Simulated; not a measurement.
# C2H4O2 (methyl formate): B3LYP/6-31G(d) (spherical functions)

Aim: the electronic atomisation energy of C2H4O2 (methyl formate) at B3LYP/6-31G* (spherical functions), from 4 runs. 

The results are computed with an electronic-structure code.

## (1) The system as given

C2H4O2: 8 atoms, total charge 0, spin state singlet. SMILES: `COC=O`. Geometry: relaxed at PBE0-D4/def2-TZVP.

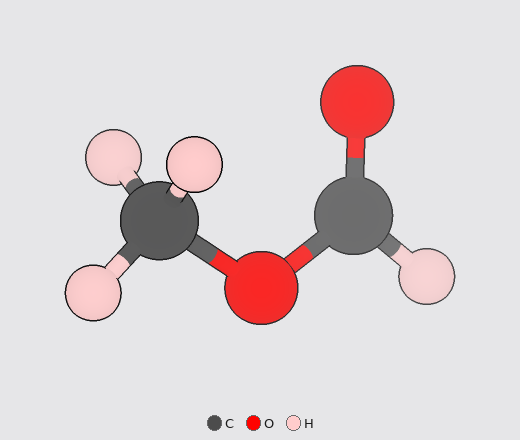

The structure, seen from a chosen angle (carbon dark grey, oxygen red, hydrogen pink).

## (2) The energy at B3LYP/6-31G(d) (spherical functions)

Contents of run.yaml:

```yaml
crystal:
  periodic: [false, false, false]
  atoms:
    - {symbol: C, position_ang: [0.012500, 1.014000, -0.113700]}
    - {symbol: O, position_ang: [0.065700, -0.091700, 0.787600]}
    - {symbol: C, position_ang: [0.016500, -1.291800, 0.216700]}
    - {symbol: O, position_ang: [-0.066200, -1.504700, -0.957200]}
    - {symbol: H, position_ang: [-0.916500, 0.996100, -0.684900]}
    - {symbol: H, position_ang: [0.062500, 1.905400, 0.506600]}
    - {symbol: H, position_ang: [0.853900, 0.981700, -0.806900]}
    - {symbol: H, position_ang: [0.064000, -2.066100, 0.996100]}
basis:
  gaussian:
    orbitals: 6-31G_st_-spherical.json
output:
  orbitals: {seedname: orbitals}
hamiltonian:
  xc: {name: B3LYP}
accuracy: high
```

The basis set 6-31G* is read from a file made from the Basis Set Exchange's data (not shown).

The run is started by

```bash
$ dft run run.yaml --threads 1 --pin off --max-ram 3480MiB --events-out events.jsonl --progress --plain --runs-dir runs
```

The log of the run:

```text
Warning: RAYON_NUM_THREADS=1 ignored (pool sized by the plan → 1); use --threads N
Functional definition: B3LYP
  name "B3LYP"
  parameter a0 = 0.2
  parameter ax = 0.72
  parameter ac = 0.81
  exchange = (1 - a0 - ax)*slater_x + ax*b88_x + a0*exact_x
  correlation = (1 - ac)*vwn_rpa_c + ac*lyp_c
1505 factors; integrals over basis functions are off by at most 3.1e-9 eV
mean field evaluation 1: about -6228.2422 eV, gradient 5.0e1 eV
mean field evaluation 2: about -6220.5826 eV, gradient 8.2e1 eV
mean field evaluation 4: about -6232.9584 eV, gradient 5.2e0 eV
mean field evaluation 8: about -6232.9975 eV, gradient 3.3e-1 eV
mean field evaluation 16: about -6232.9977 eV, gradient 1.2e-5 eV
mean field -6232.99769426 eV, -229.0584403863 hartree, gradient 2.8e-8 eV, S^2 0.000000; 0 other end points of the search recorded, 0 dependent functions left out
reference -6232.99772265 eV, -229.0584414300 hartree; 16, 16 occupied and 48, 48 virtual orbitals, 1505 factors
Total energy: -6232.99772265 eV, -229.0584414300 hartree
```

Run time: 3.6 s. Hardware: 1 thread of Arm Neoverse V2, shared host; peak memory 0.18 GiB.

## (3) The C atom

Contents of run.yaml:

```yaml
crystal:
  periodic: [false, false, false]
  atoms:
    - symbol: C
      position_ang: [0.000000, 0.000000, 0.000000]
basis:
  gaussian:
    orbitals: 6-31G_st_-spherical.json
magnetization:
  spin_polarized: true
  initial_magnetization: 2
hamiltonian:
  xc: {name: B3LYP}
accuracy: high
```

The basis set 6-31G* is read from a file made from the Basis Set Exchange's data (not shown).

The run is started by

```bash
$ dft run run.yaml --threads 1 --pin off --max-ram 3480MiB --events-out events.jsonl --progress --plain --runs-dir runs
```

The log of the run:

```text
Warning: RAYON_NUM_THREADS=1 ignored (pool sized by the plan → 1); use --threads N
Functional definition: B3LYP
  name "B3LYP"
  parameter a0 = 0.2
  parameter ax = 0.72
  parameter ac = 0.81
  exchange = (1 - a0 - ax)*slater_x + ax*b88_x + a0*exact_x
  correlation = (1 - ac)*vwn_rpa_c + ac*lyp_c
96 factors; integrals over basis functions are off by at most 1.1e-9 eV
mean field evaluation 1: about -1029.7320 eV, gradient 3.6e0 eV
mean field evaluation 2: about -1029.7994 eV, gradient 1.0e0 eV
mean field evaluation 4: about -1029.8062 eV, gradient 2.3e-1 eV
mean field evaluation 8: about -1029.8066 eV, gradient 6.7e-6 eV
mean field -1029.80656969 eV, -37.8446934081 hartree, gradient 9.8e-9 eV, S^2 2.001951; 0 other end points of the search recorded, 0 dependent functions left out
reference -1029.80658741 eV, -37.8446940593 hartree; 4, 2 occupied and 10, 12 virtual orbitals, 96 factors
Total energy: -1029.80658741 eV, -37.8446940593 hartree
```

Wall time 0.26 s (1 thread of Arm Neoverse V2, shared host).

## (4) The H atom, same level

Contents of molecule.yaml:

```yaml
crystal:
  periodic: [false, false, false]
  atoms:
    - {symbol: H, position_ang: [0.000000, 0.000000, 0.000000]}
basis:
  gaussian:
    orbitals: "6-31G*"
magnetization:
  spin_polarized: true
  initial_magnetization: 1
hamiltonian:
  xc: {name: B3LYP}
accuracy: high
```

Run the same way, it converges to -0.50027 Eh (log not shown).

## (5) The O atom at the same level

Contents of molecule.yaml:

```yaml
crystal:
  periodic: [false, false, false]
  atoms:
    - {symbol: O, position_ang: [0.000000, 0.000000, 0.000000]}
basis:
  gaussian: {orbitals: 6-31G_st_-spherical.json}
total_charge: 0
accuracy: high
magnetization: {spin_polarized: true, initial_magnetization: 2}
hamiltonian: {xc: {name: B3LYP}}
```

The basis set 6-31G* is read from a file made from the Basis Set Exchange's data (not shown).

The run is started by

```bash
$ dft run molecule.yaml --threads 1 --pin off --max-ram 3480MiB --events-out events.jsonl --progress --plain --runs-dir runs
```

The log of the run:

```text
Warning: RAYON_NUM_THREADS=1 ignored (pool sized by the plan → 1); use --threads N
Functional definition: B3LYP
  name "B3LYP"
  parameter a0 = 0.2
  parameter ax = 0.72
  parameter ac = 0.81
  exchange = (1 - a0 - ax)*slater_x + ax*b88_x + a0*exact_x
  correlation = (1 - ac)*vwn_rpa_c + ac*lyp_c
96 factors; integrals over basis functions are off by at most 1.3e-9 eV
mean field evaluation 1: about -2042.3583 eV, gradient 5.4e0 eV
mean field evaluation 2: about -2042.4299 eV, gradient 3.3e0 eV
mean field evaluation 4: about -2042.4706 eV, gradient 1.8e-2 eV
mean field evaluation 8: about -2042.4704 eV, gradient 1.5e-4 eV
mean field -2042.47041935 eV, -75.0594034748 hartree, gradient 7.8e-10 eV, S^2 2.002219; 0 other end points of the search recorded, 0 dependent functions left out
reference -2042.47043006 eV, -75.0594038687 hartree; 5, 3 occupied and 9, 11 virtual orbitals, 96 factors
Total energy: -2042.47043006 eV, -75.0594038687 hartree
```

It took 0.26 s on 1 thread of Arm Neoverse V2, shared host.

## (6) Results

Level: B3LYP/6-31G* (spherical functions).

```
                     quantity          value
       molecule: total energy  -229.05844 Eh
        molecule: HOMO energy       -7.70 eV
        molecule: LUMO energy        0.28 eV
      molecule: HOMO–LUMO gap        7.98 eV
         C atom: total energy   -37.84469 Eh
                 C atom: ⟨S²⟩          2.002
         H atom: total energy    -0.50027 Eh
                 H atom: ⟨S²⟩          0.750
         O atom: total energy   -75.05940 Eh
                 O atom: ⟨S²⟩          2.002
electronic atomisation energy      33.991 eV
```

In words: Taking the molecule apart into free atoms costs 33.99 eV (784 kcal/mol), before zero-point energy and without spin-orbit coupling.
